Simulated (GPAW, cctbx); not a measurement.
# WO₃: does the functional change the density? PBE, LDA, RPBE and r²SCAN

WO₃, cubic, space group Pm3̄m (No. 221); a = 3.830 Å. The same cell was run with PBE, LDA, RPBE and r²SCAN in GPAW, and the bars show how far three structure factors of the conventional cell lie from those by PBE. The geometry is the one relaxed with PBE. Core electrons are frozen as in free atoms, for r²SCAN as in those by PBE.

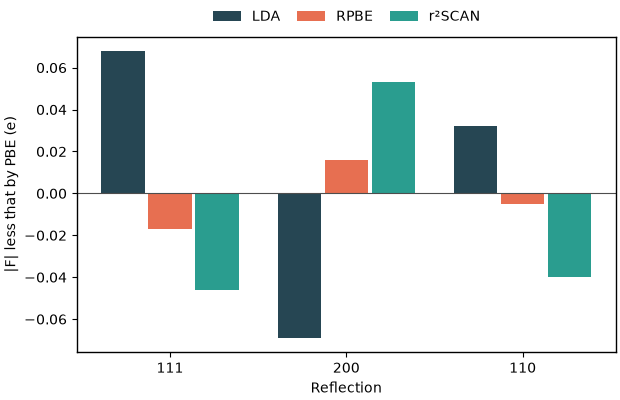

| functional | F(111) (e) | F(200) (e) | F(110) (e) |
| --- | --- | --- | --- |
| PBE | 44.233 | 72.499 | 57.202 |
| LDA | 44.301 | 72.430 | 57.234 |
| RPBE | 44.216 | 72.515 | 57.197 |
| r²SCAN | 44.187 | 72.552 | 57.162 |

The largest difference is −0.069 e, by LDA on 200. For comparison, bonding itself changes |F| of 200 by 0.559 e with PBE, so the choice of functional is a small correction to it. Whether WO₃ takes this structure at room conditions isn't tested here.

Values given without a source come from calculations.

What the underlying runs cost (WO3), on shared hosts:

| program | run | level | atoms | k-mesh | cutoff | hardware | runs | wall time |
| --- | --- | --- | --- | --- | --- | --- | --- | --- |
| GPAW | SCF and density | PBE | 4 | 5×5×5 | 550 eV | 4 MPI ranks of Arm Neoverse V1 | 1 | 7.3 s |
| cctbx | structure factors | – | – | – | – | 1 thread of Arm Neoverse V1 | 2 | 0.28 to 0.31 s each |
| GPAW | SCF and density | LDA | 4 | 5×5×5 | 550 eV | 4 MPI ranks of Arm Neoverse V1 | 1 | 6.8 s |
| GPAW | SCF and density | RPBE | 4 | 5×5×5 | 550 eV | 4 MPI ranks of Arm Neoverse V1 | 1 | 7.4 s |
| GPAW | SCF and density | r2SCAN | 4 | 5×5×5 | 550 eV | 4 MPI ranks of Arm Neoverse V1 | 1 | 33 s |

Each time is that of one step. Some steps read the files of earlier runs, which need not all be listed here.
